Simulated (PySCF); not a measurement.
**Excited-state calculation, with input and output: C8H7Cl**

C8H7Cl, computed with TDA PW91/IGLO-II, vertical, gas phase, core orbitals frozen in the response (PySCF 2.14.0).

The geometry comes from this level: GFN2-xTB. It belongs to a series of runs on one base structure; here: PW91/IGLO-II; 6 states, TDA.

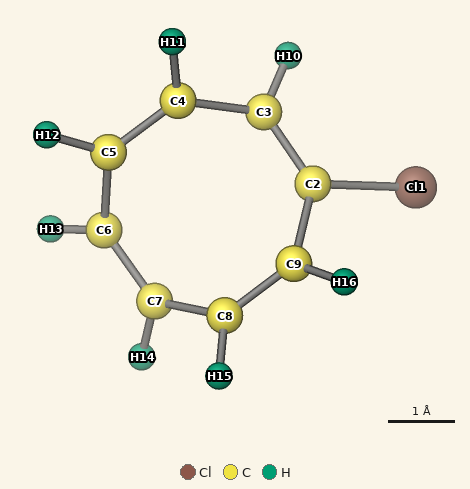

Fig. 1: The input geometry (ball-and-stick view, seen at a tilt; atoms are numbered from 1 in the order of the input). Bond lengths as drawn: C–C 1.33 to 1.47 Å, C–Cl 1.75 Å and C–H 1.08 Å.

## Input file
```
{"job": {"kind": "uv", "xc": "PW91", "basis": "IGLO-II", "nstates": 6, "ntriplets": 5, "tda": true}, "charge": 0, "multiplicity": 1}
Cl     2.986998     0.235108     1.403333
C      1.605166    -0.035880     0.371747
C      1.119029    -1.262498     0.233450
C     -0.002005    -1.610884    -0.642556
C     -1.222876    -1.092417    -0.577189
C     -1.681275    -0.081782     0.378924
C     -1.174087     1.135143     0.540482
C     -0.056594     1.703108    -0.215356
C      1.162057     1.184343    -0.308623
H      1.591232    -2.091572     0.744793
H      0.203876    -2.413372    -1.341087
H     -1.998415    -1.480533    -1.227692
H     -2.563755    -0.366018     0.941001
H     -1.649411     1.823529     1.229731
H     -0.267227     2.652726    -0.693972
H      1.939689     1.709943    -0.848395
```

The first line tells a small driver script what to run in PySCF; the rest is the geometry in Å.

Command:
```bash
OMP_NUM_THREADS=1 python <driver script> task.json out
```

## Output
```
coarse grid: 14656 points
cycle   1  E = -769.0016861530  dE =  1.167e+00  |g| = 6.130e-01  |ddm| = 3.718e+00
cycle   2  E = -768.8799090871  dE =  1.218e-01  |g| = 8.831e-01  |ddm| = 1.283e+00
cycle   3  E = -769.0717095929  dE = -1.918e-01  |g| = 2.736e-01  |ddm| = 9.980e-01
cycle   4  E = -769.0888257303  dE = -1.712e-02  |g| = 1.376e-01  |ddm| = 3.679e-01
cycle   5  E = -769.0935971805  dE = -4.771e-03  |g| = 3.870e-02  |ddm| = 1.338e-01
cycle   6  E = -769.0939234020  dE = -3.262e-04  |g| = 1.175e-02  |ddm| = 4.595e-02
cycle   7  E = -769.0939463369  dE = -2.293e-05  |g| = 6.411e-03  |ddm| = 1.344e-02
cycle   8  E = -769.0939563765  dE = -1.004e-05  |g| = 1.915e-03  |ddm| = 5.775e-03
cycle   9  E = -769.0939572640  dE = -8.875e-07  |g| = 5.020e-04  |ddm| = 1.564e-03
final grid: 139016 points
cycle  10  E = -769.0946358374  dE = -1.415e-04  |g| = 8.363e-03  |ddm| = 5.771e-02
cycle  11  E = -769.0946115795  dE =  2.426e-05  |g| = 1.236e-02  |ddm| = 1.889e-02
cycle  12  E = -769.0946517989  dE = -4.022e-05  |g| = 2.268e-03  |ddm| = 1.318e-02
cycle  13  E = -769.0946527435  dE = -9.446e-07  |g| = 9.472e-04  |ddm| = 2.537e-03
cycle  14  E = -769.0946529051  dE = -1.615e-07  |g| = 4.906e-04  |ddm| = 1.074e-03
cycle  15  E = -769.0946529732  dE = -6.812e-08  |g| = 9.439e-05  |ddm| = 5.359e-04
cycle  16  E = -769.0946529752  dE = -2.053e-09  |g| = 2.799e-05  |ddm| = 9.305e-05
cycle  17  E = -769.0946529754  dE = -1.478e-10  |g| = 1.266e-05  |ddm| = 3.140e-05
```

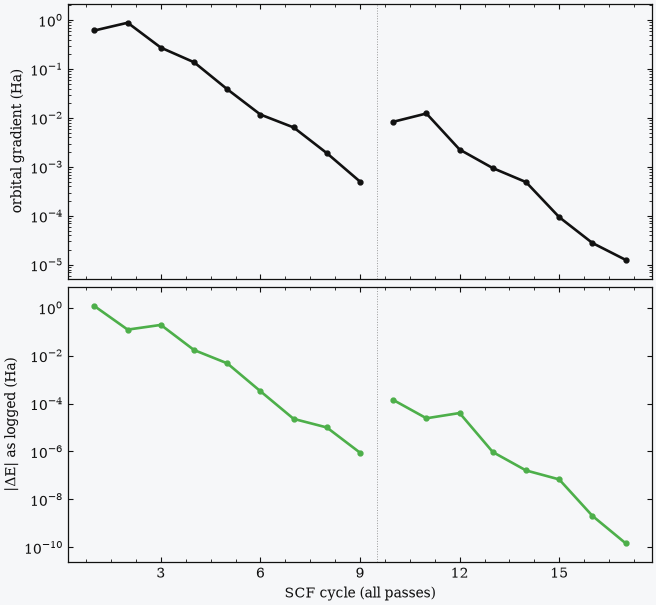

Fig. 2: Convergence of the self-consistent field: orbital gradient and size of the energy change against the SCF cycle. The dotted line marks the change from a coarse to the final integration grid. The first 9 cycles use a coarse grid, the final grid takes over at cycle 10, and the field converges after 17 cycles in all.

```
converged SCF energy = -769.0946529754

Static polarisability (au): isotropic 98.152, principal 67.156 103.865 123.435

Singlet excitations
state   eV       nm        f      main configurations
  1   3.5187    352.4   0.00241   H->L 0.96
  2   4.4167    280.7   0.00720   H-1->L 0.68, H->L+2 0.21, H->L+1 0.09
  3   4.5868    270.3   0.00316   H-2->L 0.50, H->L+1 0.39, H->L+2 0.09
  4   5.0584    245.1   0.03299   H-3->L 0.71, H->L+1 0.11, H-2->L 0.10
  5   5.4188    228.8   0.03773   H-4->L 0.23, H-1->L+1 0.20, H-3->L 0.14
  6   5.4630    227.0   0.04178   H-4->L 0.41, H-1->L+1 0.35

Triplet excitations (Tamm-Dancoff, eV): 2.8569 3.7022 3.9348 4.3925 4.5315
```

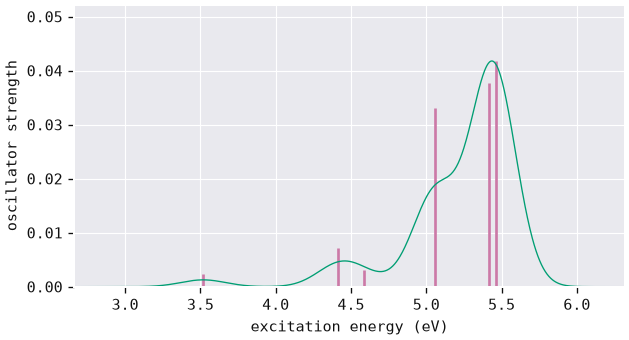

Fig. 3: Computed excitations as sticks (degenerate states added up, dark ones marked on the axis), with a Gaussian envelope of 0.35 eV full width at half maximum, scaled to the tallest. Of the 6 states the lowest lies at 3.52 eV (f = 0.002); the strongest line is at 5.46 eV, or 227 nm (f = 0.042).

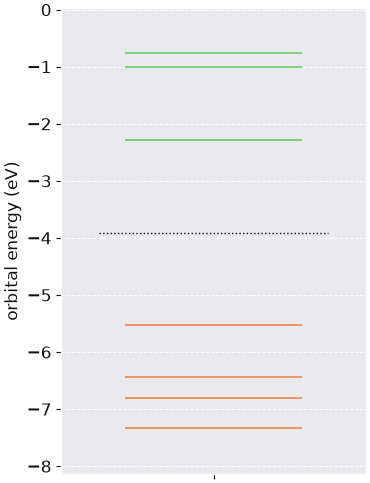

Fig. 4: Orbital energies near the frontier; the dotted line parts filled from empty levels, and levels within 0.02 eV of each other stand side by side. Highest filled −5.52 eV, lowest empty −2.29 eV, 3.23 eV apart.

## Results in brief

| quantity | value |
| --- | --- |
| outcome | converged |
| total energy | −769.094653 hartree |
| HOMO | −5.52 eV |
| LUMO | −2.29 eV |
| dipole moment | 1.55 D |
| mean polarisability | 98.15 a.u. |
| lowest singlet excitation | 3.52 eV |
| hardware | 1 CPU thread, shared host |
| wall time | 56 s |
| peak memory | 0.77 GiB |

Settings chosen away from the usual ones: PW91/IGLO-II; 6 states, TDA.

Hardware used: one thread of Arm Neoverse V1. The machine was shared with other jobs.
